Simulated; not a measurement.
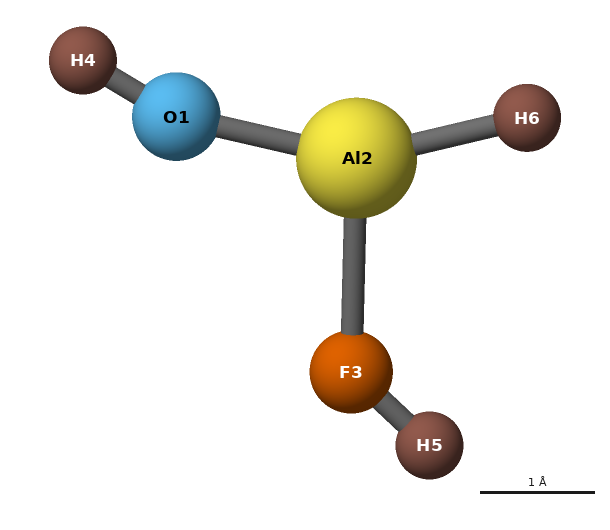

State: charge +1, singlet. Computed geometry: PBE-D4/def2-SVP optimisation. No frequency run is at hand to confirm it as a minimum.

What are the angles Al2–O1–H4, O1–Al2–F3, O1–Al2–H6, F3–Al2–H6, Al2–F3–H5?

```tsv
angle	degrees
Al2–O1–H4	161.5
O1–Al2–F3	101.1
O1–Al2–H6	153.1
F3–Al2–H6	105.8
Al2–F3–H5	132.1
```

Time and hardware: the run behind this (6 atoms in its input) needed 23 s on 2 threads of Arm Neoverse V1. The host was shared, and the program was a development build.
